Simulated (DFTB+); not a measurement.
## Excited-state calculation of P3H3

System: P3H3.
Method: DFTB2, R-SCC (DFTB+ 25.1).

The geometry comes from this level: GFN2-xTB.

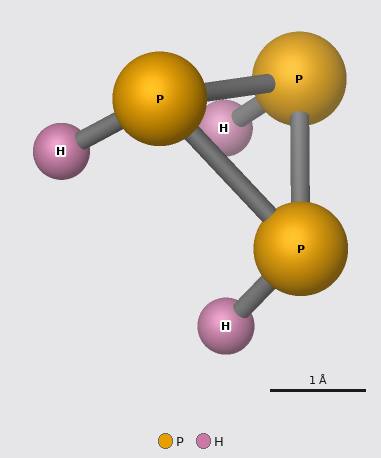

The input geometry (ball-and-stick view, seen at a tilt).

Input (dftb_in.hsd)
```
Geometry = GenFormat {
  6 C
  P H
     1  1     -0.883160     -1.010910     -0.530650
     2  1      1.264940     -0.613230     -0.328840
     3  1     -0.065040     -0.357260      1.397420
     4  2     -1.258410      0.252050     -1.006560
     5  2      1.246420      0.715670     -0.771860
     6  2     -0.304750      1.013670      1.240500
}
Hamiltonian = DFTB {
  SCC = Yes
  SlaterKosterFiles = Type2FileNames {
    Prefix = "slakos/"
    Separator = ""
    Suffix = ".spl"
    LowerCaseTypeName = Yes
  }
  MaxAngularMomentum {
    P = "d"
    H = "s"
  }
  SCCTolerance = 1e-08
}
ExcitedState {
  Casida {
    NrOfExcitations = 20
    Symmetry = Singlet
    Diagonaliser = Stratmann {}
  }
}
Options {
  WriteResultsTag = Yes
}
ParserOptions {
  ParserVersion = 14
}
```

Machine: 1 thread of Intel Xeon (Emerald Rapids), 144 GiB of memory available, shared host.

Run as:
```bash
dftb+ > dftb.out
```

What the program printed
```
|  DFTB+ development version (commit: a23bfb2)

Reading input file 'dftb_in.hsd'
Parser version: 14

--------------------------------------------------------------------------------
Reading SK-files:
./slakos/pp.spl
./slakos/ph.spl
./slakos/hh.spl
Done.

Processed input in HSD format written to 'dftb_pin.hsd'

Starting initialization...
--------------------------------------------------------------------------------
OpenMP threads:              1
Chosen random seed:          1987692211
Current stacksize:           unlimited
Mode:                        Static calculation
Self consistent charges:     Yes
SCC-tolerance:                 0.100000E-07
Max. scc iterations:                    100
Shell resolved Hubbard:      No
Spin polarisation:           No
Nr. of up electrons:             9.000000
Nr. of down electrons:           9.000000
Periodic boundaries:         No
Electronic solver:           Relatively robust
Casida solver:               Stratmann, SubSpace:   20
Mixer:                       Broyden mixer
Mixing parameter:                  0.200000
Nr. of chrg. vec. in memory:            100
Max. SCC-cycles:                        100
Electronic temperature:              0.100000E-07 H      0.272114E-06 eV
Initial charges:             Set automatically (system chrg:   0.000E+00)
Included shells:             P:  s, p, d
                             H:  s
Extra options:
                             Mulliken analysis

--------------------------------------------------------------------------------

***  Geometry step: 0

 iSCC Total electronic   Diff electronic      SCC error
    1   -0.65564697E+01    0.00000000E+00    0.68871108E-01
    2   -0.65571506E+01   -0.65564697E+01    0.42233740E-01
    3   -0.65575612E+01   -0.68089874E-03    0.68789838E-04
    4   -0.65575612E+01   -0.41055270E-03    0.14625627E-04
    5   -0.65575612E+01   -0.64106143E-09    0.31397800E-05
    6   -0.65575612E+01   -0.73514528E-11    0.51781119E-07
    7   -0.65575612E+01   -0.81001872E-12    0.24123847E-09

>> Stratmann diagonalisation of response matrix
   Total dimension of A+B:    189 inital subspace:    189
>> Stratmann converged

Total Energy:                       -6.4928184559 H         -176.6786 eV
Extrapolated to 0K:                 -6.4928184559 H         -176.6786 eV
Total Mermin free energy:           -6.4928184559 H         -176.6786 eV
Force related energy:               -6.4928184559 H         -176.6786 eV

--------------------------------------------------------------------------------
--------------------------------------------------------------------------------
Post-SCC processing                    +       0.01 ( 77.1%)       0.01 ( 72.2%)
--------------------------------------------------------------------------------
Missing                                +       0.00 ( 22.9%)       0.00 ( 27.8%)
Total                                  =       0.02 (100.0%)       0.02 (100.0%)
--------------------------------------------------------------------------------
```

File detailed.out
```
Fermi distribution function

Calculation with static geometry

********************************************************************************
 iSCC Total electronic   Diff electronic      SCC error
    7   -0.65575612E+01   -0.81001872E-12    0.24123847E-09
********************************************************************************

 Total charge:    -0.00000000

 Atomic gross charges (e)
 Atom           Charge
    1      -0.03555351
    2      -0.03551553
    3      -0.03556277
    4       0.03552318
    5       0.03552019
    6       0.03558844

Nr. of electrons (up):     18.00000000
Atom populations (up)
 Atom       Population
    1       5.03555351
    2       5.03551553
    3       5.03556277
    4       0.96447682
    5       0.96447981
    6       0.96441156

l-shell populations (up)
 Atom Sh.   l       Population
    1   1   0       1.71425294
    1   2   1       3.21649934
    1   3   2       0.10480124
    2   1   0       1.71428169
    2   2   1       3.21645321
    2   3   2       0.10478062
    3   1   0       1.71427781
    3   2   1       3.21657060
    3   3   2       0.10471436
    4   1   0       0.96447682
    5   1   0       0.96447981
    6   1   0       0.96441156

Orbital populations (up)
 Atom Sh.   l   m       Population  Label
    1   1   0   0       1.71425294  s
    1   2   1  -1       1.22323356  p_y
    1   2   1   0       1.00732623  p_z
    1   2   1   1       0.98593955  p_x
    1   3   2  -2       0.02629382  d_xy
    1   3   2  -1       0.00911826  d_yz
    1   3   2   0       0.02921683  d_z2
    1   3   2   1       0.04112943  d_xz
    1   3   2   2      -0.00095711  d_x2-y2
    2   1   0   0       1.71428169  s
    2   2   1  -1       1.12608855  p_y
    2   2   1   0       1.03604081  p_z
    2   2   1   1       1.05432385  p_x
    2   3   2  -2       0.04304960  d_xy
    2   3   2  -1       0.01973988  d_yz
    2   3   2   0       0.03668453  d_z2
    2   3   2   1       0.02346591  d_xz
    2   3   2   2      -0.01815930  d_x2-y2
    3   1   0   0       1.71427781  s
    3   2   1  -1       1.05383276  p_y
    3   2   1   0       1.08680707  p_z
    3   2   1   1       1.07593076  p_x
    3   3   2  -2       0.02910820  d_xy
    3   3   2  -1       0.03269269  d_yz
    3   3   2   0       0.01699472  d_z2
    3   3   2   1       0.01085017  d_xz
    3   3   2   2       0.01506858  d_x2-y2
    4   1   0   0       0.96447682  s
    5   1   0   0       0.96447981  s
    6   1   0   0       0.96441156  s

Fermi level:                        -0.1825806512 H           -4.9683 eV
Band energy:                        -6.5197528767 H         -177.4115 eV
TS:                                  0.0000000000 H            0.0000 eV
Band free energy (E-TS):            -6.5197528767 H         -177.4115 eV
Extrapolated E(0K):                 -6.5197528767 H         -177.4115 eV
Input / Output electrons (q):     18.0000000000     18.0000000000

Energy H0:                          -6.5581636928 H         -178.4567 eV
Energy SCC:                          0.0006025048 H            0.0164 eV
Total Electronic energy:            -6.5575611880 H         -178.4403 eV
Repulsive energy:                    0.0647427321 H            1.7617 eV
Total energy:                       -6.4928184559 H         -176.6786 eV
Extrapolated to 0:                  -6.4928184559 H         -176.6786 eV
Total Mermin free energy:           -6.4928184559 H         -176.6786 eV
Force related energy:               -6.4928184559 H         -176.6786 eV

Non-constrained calculation

SCC converged

Dipole moment:   -0.04249577    0.26621519   -0.07214238 au
Dipole moment:   -0.10801347    0.67665158   -0.18336765 Debye
```

File band.out
```
 KPT            1  SPIN            1  KWEIGHT    1.0000000000000000
     1    -16.8663  2.00000
     2    -13.3844  2.00000
     3    -13.3835  2.00000
     4     -9.4274  2.00000
     5     -7.5653  2.00000
     6     -7.5647  2.00000
     7     -7.2900  2.00000
     8     -6.6125  2.00000
     9     -6.6116  2.00000
    10     -3.3250  0.00000
    11     -1.9929  0.00000
    12     -1.7578  0.00000
    13     -1.7569  0.00000
    14      0.0787  0.00000
    15      0.0796  0.00000
    16      0.5025  0.00000
    17      0.8404  0.00000
    18      0.8415  0.00000
    19      1.2793  0.00000
    20      2.2079  0.00000
    21      2.2089  0.00000
    22      2.2600  0.00000
    23      3.3505  0.00000
    24      3.3520  0.00000
    25     11.1319  0.00000
    26     11.5726  0.00000
    27     11.5795  0.00000
    28     14.4451  0.00000
    29     17.7467  0.00000
    30     17.7482  0.00000
```

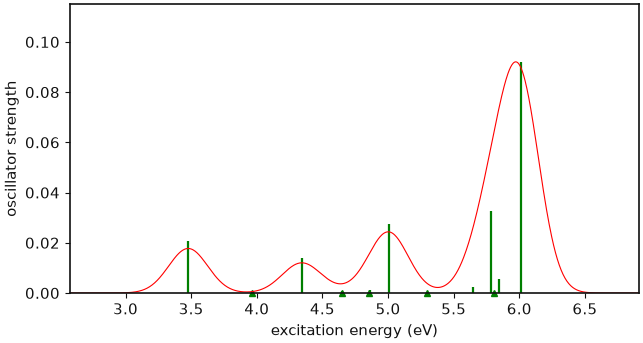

Computed excitations as sticks (degenerate states added up, dark ones marked on the axis), with a Gaussian envelope of 0.35 eV full width at half maximum, scaled to the tallest. Of the 20 states the lowest lies at 3.48 eV (f = 0.010); the strongest line is at 6.01 eV, or 206 nm (f = 0.092, summed over 2 states that lie within 0.004 eV).

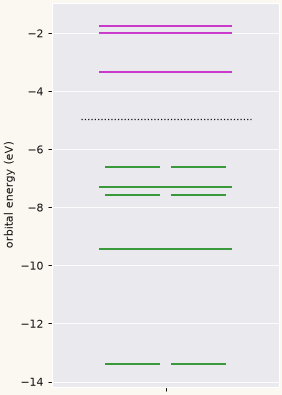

Orbital energies near the frontier; the dotted line parts filled from empty levels, and levels within 0.02 eV of each other stand side by side. Highest filled −6.61 eV, lowest empty −3.32 eV, 3.29 eV apart.

Key numbers

```tsv
quantity	value
outcome	converged
total energy	−6.492818 hartree
basis functions	30
HOMO	−6.61 eV
LUMO	−3.32 eV
dipole moment	0.71 D
lowest excitation	3.48 eV
peak memory	0.071 GiB
```

Notes

Settings chosen away from the usual ones: roots.

Time and hardware: the DFTB+ run behind this (6 atoms in its input) took 0.06 s of wall time on one thread of Intel Xeon Platinum 8559C (Emerald Rapids). The machine was shared with other jobs.
